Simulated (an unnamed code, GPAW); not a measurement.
# 1T-ZrS2 bilayer, AA: simulated STM images, part 2 of 4

What would a tunnelling microscope show on 1T-ZrS2 bilayer, AA?

GPAW 26.7.0 and the unnamed code; unnamed-code plane waves; layer without images along its normal, relaxation of atoms and in-plane cell, with D3(BJ) dispersion (the session's first sound run).

So far. Step 2 (Relaxing the atoms): The relaxation lowered the energy of the cell by 0.401 eV.

**3. Plane waves, PBE**

The work function is the vacuum plateau of the electrostatic potential less the Fermi level; a dipole layer lets the two faces have plateaus of their own.

This step: GPAW, PAW setups; slab in vacuum (GPAW 26.7.0).

The cell differs from the one that the last finished run ended in (c 42.403 → 24.670 Å).

The input, run.py:

```python
import json
import numpy as np
from ase import Atoms
from ase.dft.stm import STM
from gpaw import GPAW, PW

slab = Atoms(
    ['S', 'Zr', 'S', 'S', 'Zr', 'S'],
    positions=[
        [1.82074, 1.05121, 8.00000],
        [0.00000, 0.00000, 9.46146],
        [-0.00000, 2.10241, 10.92015],
        [1.82074, 1.05121, 13.74975],
        [-0.00000, -0.00000, 15.20843],
        [-0.00000, 2.10241, 16.66989]],
    cell=[[3.64149, 0.0, 0.0], [-1.82074, 3.15362, 0.0], [0.0, 0.0, 24.6699]],
    pbc=[True, True, False])

slab.calc = GPAW(mode=PW(400), xc='PBE', kpts={'size': (9, 9, 1), 'gamma': True},
                 occupations={'name': 'fermi-dirac', 'width': 0.05}, nbands='140%',
                 convergence={'density': 1e-05}, maxiter=200,
                 poissonsolver={'dipolelayer': 'xy'},
                 symmetry={'tolerance': 1e-3}, txt='slab.txt')
result = {}
energy = slab.get_potential_energy()
fermi = slab.calc.get_fermi_level()
v = slab.calc.get_electrostatic_potential().mean((0, 1)) - fermi
n = slab.calc.get_pseudo_density().mean((0, 1))
L = slab.cell[2, 2]
z = np.arange(len(v)) * L / len(v)
low, high = slab.positions[:, 2].min(), slab.positions[:, 2].max()
below, above = np.interp([low - 5.8, high + 5.8], z, v)
slopes = [np.interp(x, z, np.gradient(v, z)) for x in (low - 5.8, high + 5.8)]
eps = np.array([[slab.calc.get_eigenvalues(k, s) for k in range(len(slab.calc.get_ibz_k_points()))]
                for s in range(slab.calc.get_number_of_spins())]) - fermi
top, bottom = eps[eps < 0].max(), eps[eps > 0].min()
dipole = slab.get_dipole_moment()[2]
print(f'energy {energy:.4f} eV, Fermi level {fermi:.4f} eV, dipole {dipole:.5f} e A')
print(f'potential 5.8 A off the faces, from the Fermi level: lower {below:.4f} eV, upper {above:.4f} eV')
print(f'slope of the potential there: lower {slopes[0]:.5f}, upper {slopes[1]:.5f} eV/A')
print(f'nearest levels on the mesh: {top:.4f} and {bottom:.4f} eV')
print('magnetic moment', round(slab.get_magnetic_moment(), 3))
result.update(energy=energy, fermi=fermi, dipole=dipole, below=below, above=above, slopes=slopes, edges=[top, bottom],
              z=z.tolist(), v=v.tolist(), n=n.tolist(), positions=slab.positions.tolist(),
              forces=slab.get_forces(apply_constraint=False).tolist(), moments=slab.get_magnetic_moments().tolist())

# Images need the states of the whole zone, up to time reversal
slab.calc = slab.calc.fixed_density(symmetry={'point_group': False}, txt='states.txt',
                                    convergence={'bands': 'CBM+1.3'})
stm = STM(slab)
result['stm'] = []
for bias in [-1.0, 1.0]:
    height = high + 3.0
    current = stm.get_averaged_current(bias, height)
    x, y, h = stm.scan(bias, current)
    i, f = divmod(height / L * stm.ldos.shape[2], 1)
    I = abs((1 - f) * stm.ldos[:, :, int(i)] + f * stm.ldos[:, :, int(i) + 1])
    print(f'bias {bias} V: mean current at 3.0 A {current:.4e}, corrugation {np.ptp(h):.4f} A')
    result['stm'].append(dict(bias=bias, current=current, h=(h - high).tolist(), I=I.tolist()))
json.dump(result, open('result.json', 'w'))
```

The run is started by

```console
> OMP_NUM_THREADS=1 OPENBLAS_NUM_THREADS=2 python run.py
```

The log of the run:

```text
energy -40.3920 eV, Fermi level -0.4188 eV, dipole -0.00012 e A
potential 5.8 A off the faces, from the Fermi level: lower 5.8916 eV, upper 5.8937 eV
slope of the potential there: lower -0.00003, upper 0.00003 eV/A
nearest levels on the mesh: -0.4931 and 0.5443 eV
magnetic moment 0.0
bias -1.0 V: mean current at 3.0 A 1.4162e-05, corrugation 0.4615 A
bias 1.0 V: mean current at 3.0 A 7.0719e-06, corrugation 0.7507 A
```

This step gave:

- dipole along the normal: -1.17e-4 e·Å
- levels nearest the Fermi level on the mesh: -0.4931, 0.5443 eV from the Fermi level
- upper work function: 5.894 eV
- lower work function: 5.892 eV
- corrugation -1: 0.4615 Å
- corrugation 1: 0.7507 Å
- upper ionisation energy: 6.387 eV

The electrostatic potential energy of an electron (without an applied field's), less the Fermi level, planar mean oscillates, so the rows of the table below give means over windows of 1 Å about each position, cut where the curve ends. Its maxima inside the range that stand out by 2 % of the span (Å: eV): 8.6: -5.87, 10.3: -5.96, 12.3: 4.95, 14.4: -5.96, 16.0: -5.87. Its minima: 8.0: -13.6, 9.5: -17.4, 10.9: -13.7, 13.8: -13.7, 15.2: -17.4, 16.7: -13.6.

Electrostatic potential energy of an electron (without an applied field's), less the Fermi level, planar mean against z; means over each step:

```
z (Å)  electrostatic potential energy of an electron (without an applied field's), less the Fermi level, planar mean (eV)
    0                                                                                                                5.89
    1                                                                                                                5.89
    2                                                                                                                5.89
    3                                                                                                                5.89
    4                                                                                                                5.89
    5                                                                                                                5.89
    6                                                                                                                5.79
    7                                                                                                                3.44
    8                                                                                                               -9.31
    9                                                                                                               -10.9
   10                                                                                                               -10.2
   11                                                                                                               -8.90
   12                                                                                                                3.68
   13                                                                                                               0.672
   14                                                                                                               -9.63
   15                                                                                                               -13.4
   16                                                                                                               -8.59
   17                                                                                                               -6.02
   18                                                                                                                5.01
   19                                                                                                                5.86
   20                                                                                                                5.89
   21                                                                                                                5.89
   22                                                                                                                5.89
   23                                                                                                                5.89
   24                                                                                                                5.89
```

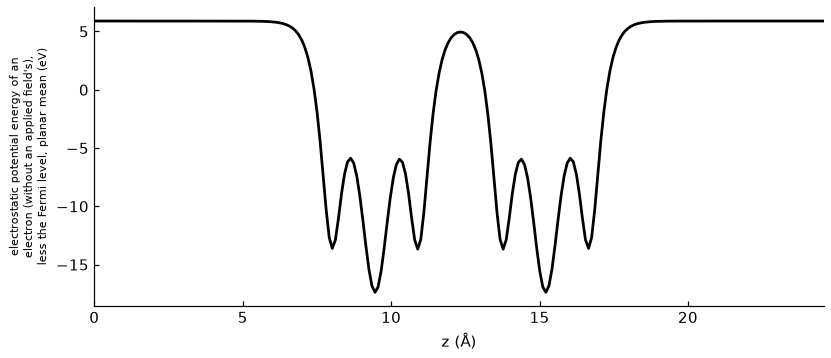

Electrostatic potential energy of an electron (without an applied field's), less the Fermi level, planar mean, plotted against z.

Table of pseudo valence density, planar mean by z:

```
z (Å)  pseudo valence density, planar mean (e/Å³)
    4                                      7.7e-6
    6                                     0.00403
    8                                       0.327
   10                                       0.492
   12                                      0.0845
   14                                       0.392
   16                                       0.409
   18                                      0.0351
   20                                      6.0e-5
```

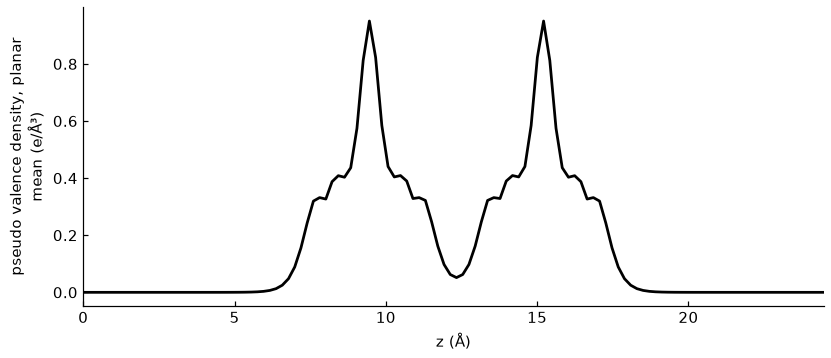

Pseudo valence density, planar mean, plotted against z.

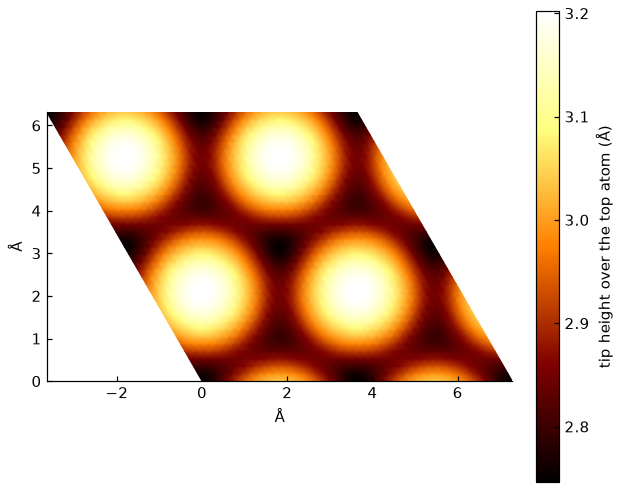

Tip height over the top atom over a1 and a2. Sample bias -1 V, constant current at the mean current 3.0 Å over the top atom. The cell is repeated, with its origin at the lower left corner.

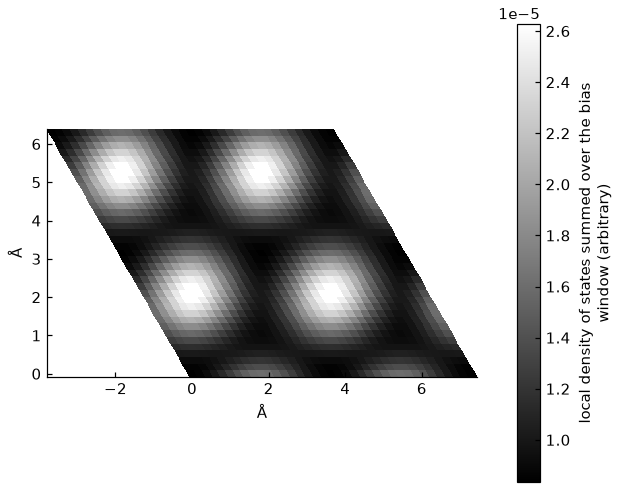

Local density of states summed over the bias window over a1 and a2. Sample bias -1 V, constant height 3.0 Å over the top atom. The cell is repeated, with its origin at the lower left corner.

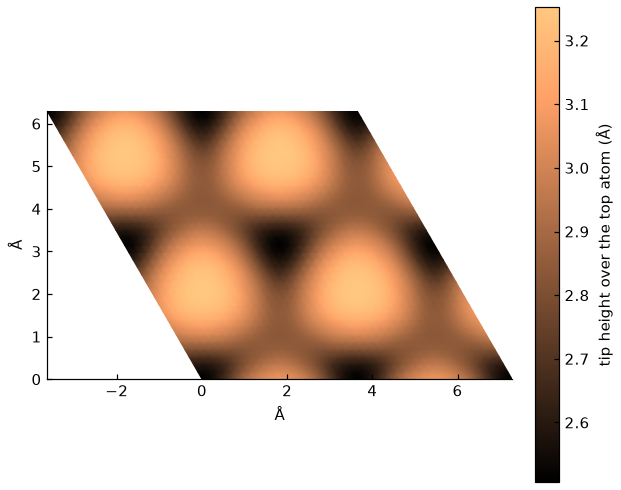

Tip height over the top atom over a1 and a2. Sample bias 1 V, constant current at the mean current 3.0 Å over the top atom. The cell is repeated, with its origin at the lower left corner.

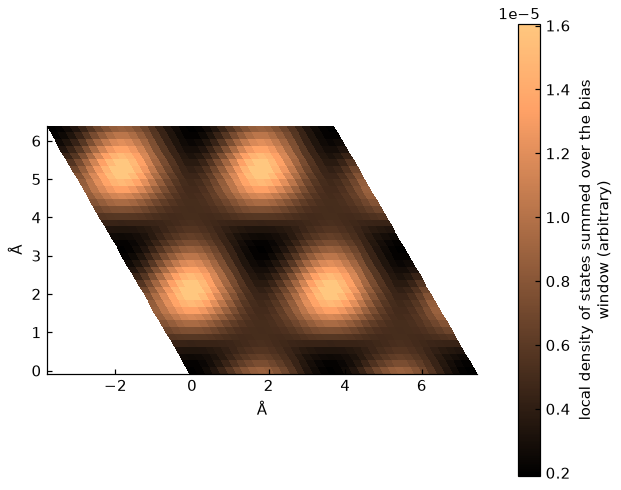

Local density of states summed over the bias window over a1 and a2. Sample bias 1 V, constant height 3.0 Å over the top atom. The cell is repeated, with its origin at the lower left corner.

Force by atom:

```
atom  x (eV/Å)  y (eV/Å)  z (eV/Å)    size
  S1    0.0000    0.0000   -0.0584  0.0584
 Zr2    0.0000    0.0000   -0.0820  0.0820
  S3    0.0000    0.0000   -0.0591  0.0591
  S4    0.0000    0.0000    0.0591  0.0591
 Zr5    0.0000    0.0000    0.0820  0.0820
  S6    0.0000    0.0000    0.0584  0.0584
```

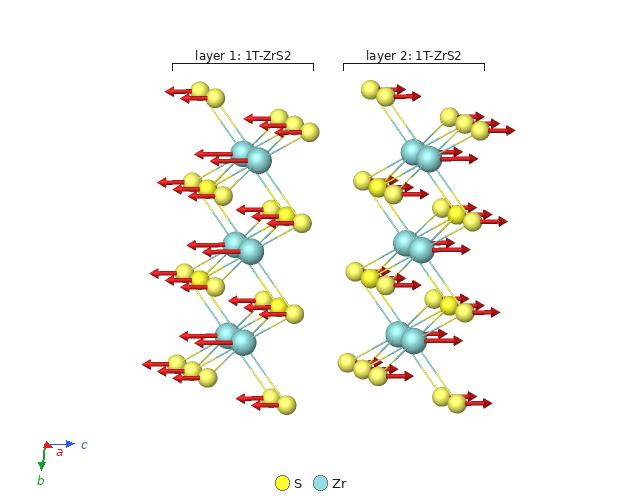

Force as arrows, the longest 0.0820 eV/Å. 1×2×1 cells are drawn. Some periodic images of atoms are drawn too.

The layer is gapped, so the Fermi level lies somewhere inside the gap, set by smearing and numerics, and these work functions are no property of the material; the band edges below the vacuum level are. The potential is flat to 3.1e-5 eV/Å where it is read, so the vacuum is wide enough. The geometry is the other program's minimum (found with a dispersion term); here the largest force on a free atom is 0.082 eV/Å.

(Part 2 of 4 ends here.)

[Logs are printed without paths, hosts, clocks, repeated set-up lines and the standing remarks that a program may print on its own settings, such as how far it seeks lower states.]

[Hosts, paths, dates, database ids (printed as entryN), source tags and the programs' standing remarks are cut or masked in the printed files.]
